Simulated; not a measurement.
# The band structure of H-GeGe-H chair 4 layers in an electric field

H-GeGe-H chair 4 layers, a = 4.048 Å in the plane. Calculated with the PBE functional (a plane-wave cutoff of 420 eV and 12 × 12 × 1 k-points). The field stands at right angles to the layer. Each panel has its zero at its own valence-band top.

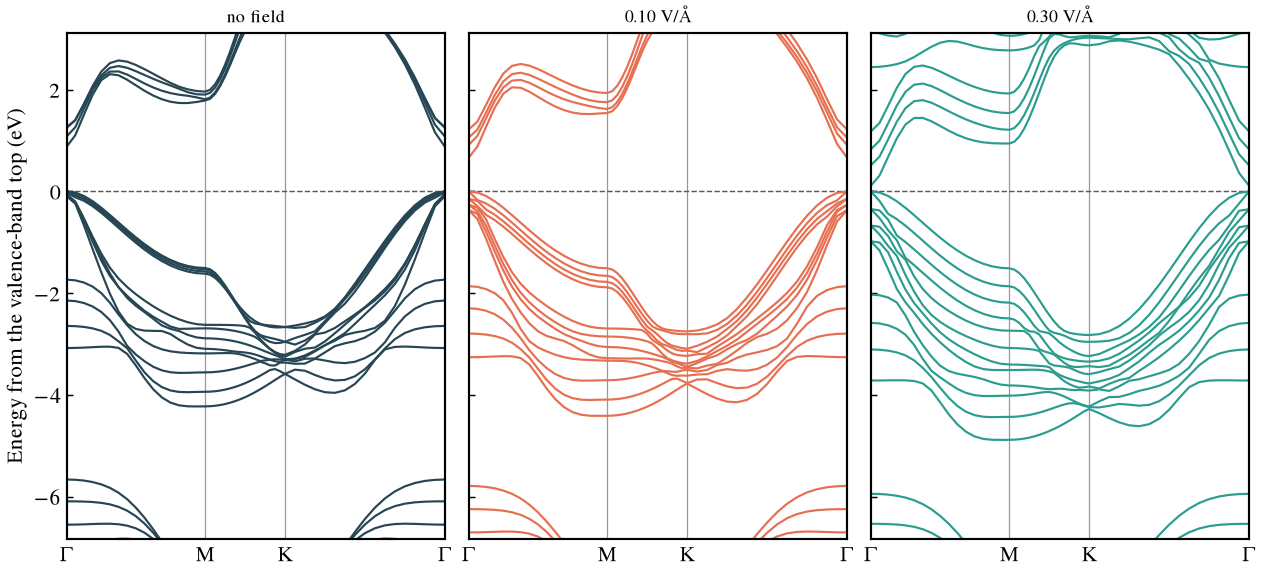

```
   field  gap on the path (eV)  smallest vertical gap (eV)  valence top  conduction bottom
no field                  0.88                        0.88            Γ                  Γ
0.10 V/Å                  0.66                        0.66            Γ                  Γ
0.30 V/Å                  0.11                        0.11            Γ                  Γ
```

The gap on this path is largest with no field, 0.88 eV, and smallest with 0.30 V/Å, 0.11 eV. PBE as a rule gives too small a gap, so the measured one is probably larger. The run leaves out spin–orbit coupling, which splits some of these bands by up to a few tenths of an eV.

What the underlying runs cost (PBE-D3(BJ), GeH, 16 atoms, k-mesh 12×12×1, cutoff 420 eV), all on 4 threads of Intel Xeon Platinum 8488C (Sapphire Rapids), shared host:

| run | runs | wall time |
| --- | --- | --- |
| SCF, bands and DOS | 1 | 25 s |
| SCF and bands | 2 | 26 to 27 s each |
